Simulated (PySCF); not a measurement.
# B₂BrH₄NO: NMR shifts at several levels of theory, part 2 of 2

PySCF 2.14.0. Atoms count from 0.

### Step 9. Nuclear shieldings: wB97X-D/pcSseg-2

The job: settings as JSON, then the geometry in Å.

```
{"job": {"kind": "nmr", "xc": "wB97X-D", "basis": "pcSseg-2", "pop": false}, "charge": 0, "multiplicity": 1}
B     -1.781016     0.600893     0.391404
O     -0.428750     0.618329     0.418410
B      0.525050    -0.229398    -0.087617
N      1.780866    -0.287474     0.505206
Br     0.161109    -1.329165    -1.644512
H     -2.374371    -0.339839    -0.085991
H     -2.352895     1.550459     0.875151
H      2.006339     0.275836     1.315258
H      2.522773    -0.883977     0.169487
```

Level: GIAO wB97X-D/pcSseg-2 NMR shielding, non-relativistic, gas phase.

Output:

```text
coarse grid: 37880 points
cycle   1  E = -2756.4172995138  dE = -6.474e-01  |g| = 1.143e+00  |ddm| = 2.059e+00
cycle   2  E = -2756.4088535200  dE =  8.446e-03  |g| = 9.669e-01  |ddm| = 6.737e-01
cycle   3  E = -2756.5220735060  dE = -1.132e-01  |g| = 1.929e-01  |ddm| = 4.087e-01
cycle   4  E = -2756.5280593941  dE = -5.986e-03  |g| = 4.590e-02  |ddm| = 9.511e-02
cycle   5  E = -2756.5283579994  dE = -2.986e-04  |g| = 1.055e-02  |ddm| = 2.318e-02
cycle   6  E = -2756.5283805574  dE = -2.256e-05  |g| = 3.335e-03  |ddm| = 8.806e-03
cycle   7  E = -2756.5283833187  dE = -2.761e-06  |g| = 8.779e-04  |ddm| = 2.971e-03
final grid: 79184 points
cycle   8  E = -2756.5281955397  dE = -1.664e-06  |g| = 1.204e-03  |ddm| = 2.586e-03
cycle   9  E = -2756.5281955879  dE = -4.818e-08  |g| = 1.075e-03  |ddm| = 8.007e-04
cycle  10  E = -2756.5281956879  dE = -9.994e-08  |g| = 8.187e-05  |ddm| = 3.417e-04
cycle  11  E = -2756.5281956896  dE = -1.796e-09  |g| = 6.261e-05  |ddm| = 8.924e-05
cycle  12  E = -2756.5281956905  dE = -8.790e-10  |g| = 1.101e-05  |ddm| = 3.928e-05
converged SCF energy = -2756.5281956905

GIAO shielding tensors (ppm)
atom      isotropic    diamagn.    paramagn.     s11        s22        s33       span
  0 B       50.022     193.123    -143.101     -1.937     49.574    102.430    104.367
  1 O       85.024     393.837    -308.813    -58.001    -18.791    331.864    389.866
  2 B       68.882     192.876    -123.994     43.634     76.992     86.020     42.386
  3 N      176.419     317.150    -140.731    105.442    192.136    231.680    126.238
  4 Br    2552.422    3125.488    -573.066   2257.226   2509.086   2890.954    633.728
  5 H       25.751      29.600      -3.849     23.291     24.195     29.767      6.476
  6 H       26.027      29.098      -3.071     25.070     26.110     26.901      1.831
  7 H       27.981      30.334      -2.353     22.505     24.217     37.222     14.717
  8 H       27.927      29.766      -1.839     21.779     27.404     34.597     12.819
```

Run time: 43 s. Hardware: 1 thread of Arm Neoverse V1, shared host; peak memory 1.1 GiB.

Key values: δ B0 49.9, B2 31.1, O1 241.8, N3 83.6, H5 5.47, H7 3.40 ppm (means over like atoms).

### Step 10. Nuclear shieldings: LC-wPBE/pcSseg-2

Same as in step 9 but for these lines:

```diff
@@ -1,2 +1,2 @@
-{"job": {"kind": "nmr", "xc": "wB97X-D", "basis": "pcSseg-2", "pop": false}, "charge": 0, "multiplicity": 1}
+{"job": {"kind": "nmr", "xc": "LC-wPBE", "basis": "pcSseg-2", "pop": false}, "charge": 0, "multiplicity": 1}
 B     -1.781016     0.600893     0.391404
```

Method: GIAO LC-wPBE/pcSseg-2 NMR shielding, non-relativistic, gas phase.

Output:

```text
coarse grid: 37880 points
cycle   1  E = -2755.9340472775  dE = -5.874e-01  |g| = 1.230e+00  |ddm| = 2.067e+00
cycle   2  E = -2755.9543495468  dE = -2.030e-02  |g| = 9.516e-01  |ddm| = 6.214e-01
cycle   3  E = -2756.0457873080  dE = -9.144e-02  |g| = 1.752e-01  |ddm| = 3.500e-01
cycle   4  E = -2756.0504526377  dE = -4.665e-03  |g| = 4.397e-02  |ddm| = 8.651e-02
cycle   5  E = -2756.0507723840  dE = -3.197e-04  |g| = 1.103e-02  |ddm| = 2.317e-02
cycle   6  E = -2756.0507993422  dE = -2.696e-05  |g| = 3.126e-03  |ddm| = 1.067e-02
cycle   7  E = -2756.0508020064  dE = -2.664e-06  |g| = 7.977e-04  |ddm| = 3.097e-03
final grid: 79184 points
cycle   8  E = -2756.0508016234  dE = -2.498e-07  |g| = 6.909e-04  |ddm| = 1.446e-03
cycle   9  E = -2756.0508016692  dE = -4.578e-08  |g| = 6.360e-04  |ddm| = 7.271e-04
cycle  10  E = -2756.0508017452  dE = -7.597e-08  |g| = 7.109e-05  |ddm| = 2.964e-04
cycle  11  E = -2756.0508017475  dE = -2.346e-09  |g| = 4.213e-05  |ddm| = 8.819e-05
cycle  12  E = -2756.0508017484  dE = -9.372e-10  |g| = 1.060e-05  |ddm| = 7.558e-05
converged SCF energy = -2756.0508017484

GIAO shielding tensors (ppm)
atom      isotropic    diamagn.    paramagn.     s11        s22        s33       span
  0 B       44.655     192.426    -147.771    -14.484     44.000    104.450    118.934
  1 O       89.104     393.304    -304.200    -55.230    -16.439    338.983    394.213
  2 B       66.945     192.640    -125.695     38.412     76.154     86.268     47.857
  3 N      179.501     316.655    -137.154    106.236    197.323    234.944    128.708
  4 Br    2558.579    3124.727    -566.148   2255.860   2519.686   2900.189    644.329
  5 H       25.613      29.526      -3.913     23.047     24.055     29.738      6.692
  6 H       25.850      29.197      -3.348     24.922     26.043     26.584      1.662
  7 H       27.887      30.340      -2.453     22.366     24.072     37.222     14.855
  8 H       27.840      29.822      -1.982     21.645     27.249     34.625     12.980
```

It took 52 s on 1 thread of Arm Neoverse V1, shared host; peak memory 1.2 GiB.

This run: δ B0 54.3, B2 32.0, O1 243.5, N3 84.6, H5 5.59, H7 3.45 ppm (means over like atoms).

### Step 11. Nuclear shieldings: PBE0/6-31G

Same as in step 10 but for these lines:

```diff
@@ -1,2 +1,2 @@
-{"job": {"kind": "nmr", "xc": "LC-wPBE", "basis": "pcSseg-2", "pop": false}, "charge": 0, "multiplicity": 1}
+{"job": {"kind": "nmr", "xc": "PBE0", "basis": "6-31G", "pop": true}, "charge": 0, "multiplicity": 1}
 B     -1.781016     0.600893     0.391404
```

Level: GIAO PBE0/6-31G NMR shielding, non-relativistic, gas phase.

Output:

```text
coarse grid: 37880 points
cycle   1  E = -2755.3685162611  dE = -4.889e-01  |g| = 6.494e-01  |ddm| = 2.905e+00
cycle   2  E = -2755.2619542125  dE =  1.066e-01  |g| = 9.935e-01  |ddm| = 1.272e+00
cycle   3  E = -2755.4499227816  dE = -1.880e-01  |g| = 1.119e-01  |ddm| = 8.060e-01
cycle   4  E = -2755.4524154278  dE = -2.493e-03  |g| = 3.067e-02  |ddm| = 1.563e-01
cycle   5  E = -2755.4525992887  dE = -1.839e-04  |g| = 1.121e-02  |ddm| = 3.291e-02
cycle   6  E = -2755.4526281751  dE = -2.889e-05  |g| = 1.662e-03  |ddm| = 1.241e-02
cycle   7  E = -2755.4526287692  dE = -5.941e-07  |g| = 3.318e-04  |ddm| = 2.012e-03
final grid: 79184 points
cycle   8  E = -2755.4526153644  dE = -1.665e-08  |g| = 3.229e-04  |ddm| = 1.174e-03
cycle   9  E = -2755.4526153581  dE =  6.320e-09  |g| = 3.700e-04  |ddm| = 1.040e-03
cycle  10  E = -2755.4526153938  dE = -3.573e-08  |g| = 7.750e-05  |ddm| = 5.341e-04
cycle  11  E = -2755.4526153949  dE = -1.121e-09  |g| = 9.369e-06  |ddm| = 6.300e-05
cycle  12  E = -2755.4526153949  dE = -5.912e-12  |g| = 1.911e-06  |ddm| = 1.224e-05
converged SCF energy = -2755.4526153949

GIAO shielding tensors (ppm)
atom      isotropic    diamagn.    paramagn.     s11        s22        s33       span
  0 B       67.531     194.521    -126.990     13.472     70.734    118.387    104.916
  1 O       85.879     401.551    -315.672    -65.993    -12.696    336.328    402.321
  2 B       87.479     199.250    -111.771     64.779     94.764    102.894     38.115
  3 N      185.420     324.559    -139.139    114.132    206.576    235.551    121.418
  4 Br    2662.770    3117.638    -454.868   2442.188   2627.487   2918.633    476.445
  5 H       26.076      29.552      -3.476     23.686     25.216     29.325      5.639
  6 H       26.210      29.328      -3.117     25.681     25.918     27.032      1.350
  7 H       29.286      30.716      -1.431     23.640     25.309     38.909     15.269
  8 H       29.533      30.202      -0.669     23.279     28.337     36.983     13.703
```

Wall time 6.5 s (1 thread of Arm Neoverse V1, shared host); peak memory 0.41 GiB.

In short: δ B0 45.6, B2 25.7, O1 232.6, N3 75.3, H5 6.47, H7 3.20 ppm (means over like atoms).

### Step 12. Nuclear shieldings: PBE0/STO-3G

Same as in step 11 but for these lines:

```diff
@@ -1,2 +1,2 @@
-{"job": {"kind": "nmr", "xc": "PBE0", "basis": "6-31G", "pop": true}, "charge": 0, "multiplicity": 1}
+{"job": {"kind": "nmr", "xc": "PBE0", "basis": "STO-3G", "pop": true}, "charge": 0, "multiplicity": 1}
 B     -1.781016     0.600893     0.391404
```

Level: GIAO PBE0/STO-3G NMR shielding, non-relativistic, gas phase.

Output:

```text
coarse grid: 37880 points
cycle   1  E = -2725.3343364489  dE = -2.868e+00  |g| = 5.690e-01  |ddm| = 3.755e+00
cycle   2  E = -2725.3258874596  dE =  8.449e-03  |g| = 7.012e-01  |ddm| = 1.706e+00
cycle   3  E = -2725.4600051343  dE = -1.341e-01  |g| = 9.051e-02  |ddm| = 8.380e-01
cycle   4  E = -2725.4625116080  dE = -2.506e-03  |g| = 3.455e-02  |ddm| = 1.853e-01
cycle   5  E = -2725.4629202897  dE = -4.087e-04  |g| = 5.837e-03  |ddm| = 5.152e-02
cycle   6  E = -2725.4629316424  dE = -1.135e-05  |g| = 1.595e-03  |ddm| = 1.144e-02
cycle   7  E = -2725.4629325090  dE = -8.666e-07  |g| = 2.360e-04  |ddm| = 2.680e-03
final grid: 79184 points
cycle   8  E = -2725.4629828071  dE = -7.575e-09  |g| = 2.092e-04  |ddm| = 6.746e-04
cycle   9  E = -2725.4629828049  dE =  2.220e-09  |g| = 2.343e-04  |ddm| = 6.064e-04
cycle  10  E = -2725.4629828214  dE = -1.650e-08  |g| = 2.721e-05  |ddm| = 3.181e-04
cycle  11  E = -2725.4629828217  dE = -2.501e-10  |g| = 4.024e-06  |ddm| = 3.859e-05
converged SCF energy = -2725.4629828217

GIAO shielding tensors (ppm)
atom      isotropic    diamagn.    paramagn.     s11        s22        s33       span
  0 B       81.102     199.189    -118.088     41.873     69.457    131.975     90.102
  1 O      202.866     379.253    -176.387    -32.771    166.054    475.316    508.087
  2 B       99.321     202.615    -103.294     78.449    105.258    114.256     35.807
  3 N      252.287     312.349     -60.062    202.907    276.875    277.078     74.171
  4 Br    2907.907    3098.402    -190.495   2751.760   2919.334   3052.627    300.867
  5 H       27.591      31.599      -4.008     25.221     26.865     30.686      5.465
  6 H       27.291      30.398      -3.107     26.888     27.191     27.793      0.905
  7 H       29.015      29.336      -0.321     22.389     25.544     39.111     16.722
  8 H       29.064      29.143      -0.079     22.319     28.340     36.533     14.213
```

Run time: 3.1 s. Hardware: 1 thread of Arm Neoverse V1, shared host; peak memory 0.39 GiB.

In short: δ B0 47.6, B2 29.4, O1 138.8, N3 42.4, H5 5.16, H7 3.57 ppm (means over like atoms).

### Step 13. Side by side: NMR shifts

Shifts (ppm), means over like atoms, with basis size and wall time:

| run | H5 | H7 | B0 | B2 | O1 | N3 | Br4 | functions | time |
| --- | --- | --- | --- | --- | --- | --- | --- | --- | --- |
| PBE0/pcSseg-2 | 5.59 | 3.46 | 52.1 | 31.2 | 256.4 | 87.4 | 55 | 263 | 41 s |
| mPW1PW91/pcSseg-2 | 5.55 | 3.45 | 51.6 | 31.3 | 253.6 | 86.6 | 48 | 263 | 52 s |
| WP04/pcSseg-2 | 4.86 | 3.39 | 49.0 | 33.7 | 223.8 | 77.9 | -14 | 263 | 41 s |
| B97-2/pcSseg-2 | 5.46 | 3.39 | 49.3 | 30.5 | 244.2 | 83.3 | 35 | 263 | 42 s |
| BHandHLYP/pcSseg-2 | 5.33 | 3.41 | 51.5 | 33.2 | 235.1 | 81.6 | 8 | 263 | 40 s |
| CAM-B3LYP/pcSseg-2 | 5.54 | 3.44 | 53.7 | 32.9 | 255.2 | 87.2 | 36 | 263 | 62 s |
| wB97X-D/pcSseg-2 | 5.47 | 3.40 | 49.9 | 31.1 | 241.8 | 83.6 | 25 | 263 | 43 s |
| LC-wPBE/pcSseg-2 | 5.59 | 3.45 | 54.3 | 32.0 | 243.5 | 84.6 | 34 | 263 | 52 s |
| PBE0/6-31G | 6.47 | 3.20 | 45.6 | 25.7 | 232.6 | 75.3 | -78 | 71 | 6.5 s |
| PBE0/STO-3G | 5.16 | 3.57 | 47.6 | 29.4 | 138.8 | 42.4 | -68 | 42 | 3.1 s |

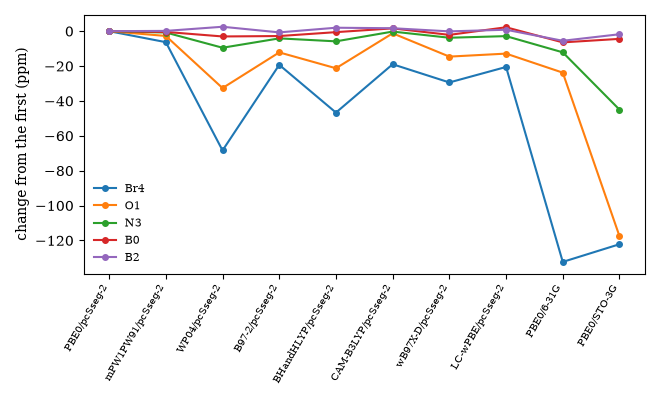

How five of the tabulated atoms move from run to run.

### Step 14. Outcome

This closing draws on all 2 parts.

| quantity | value |
| --- | --- |
| point group | C1 |
| rotational constants (main isotopes) | 4.66, 2.27, 1.54 GHz |
| ¹H shifts against TMS (PBE0/pcSseg-2, means over atoms taken as alike) | 5.59, 3.46 ppm |
| ¹¹B shifts against BF3·OEt2 (PBE0/pcSseg-2) | 52.1, 31.2 ppm |
| ¹⁷O shifts against H2O (PBE0/pcSseg-2) | 256.4 ppm |
| ¹⁵N shifts against NH3 (PBE0/pcSseg-2) | 87.4 ppm |
| ⁷⁹Br shifts against HBr (PBE0/pcSseg-2) | 55 ppm |
| range of the shift of Br4 (minimal bases aside) | -78 to 55 ppm |
| property runs in this session | 10, of which 0 failed and 1 gave unsound results |

Single values in the summary come from the first sound run of each kind (PBE0/pcSseg-2), which need not be the best level. The start of the PBE0/def2-SVP relaxation was shaken at random by about 0.01 Å, so part of the energy gained, and of the first lengths quoted, undoes that. The optimisation took 27 steps and gained 0.365 eV; among the close pairs (by a distance rule), B0–O1 changed most, from 1.279 to 1.353 Å. No frequency check was run at this level, so the end point may be a saddle. At PBE0/pcSseg-2: Shielding is most anisotropic at Br4 (span 642 ppm, paramagnetic term -588 ppm). Leaving out the minimal-basis runs, which are unusable for shieldings: Across the 9 runs the shift of Br4 moves most, between -78 (PBE0/6-31G) and 55 ppm (PBE0/pcSseg-2). Spin-orbit coupling is left out, which matters for shieldings and couplings at and beside the heavy atoms.
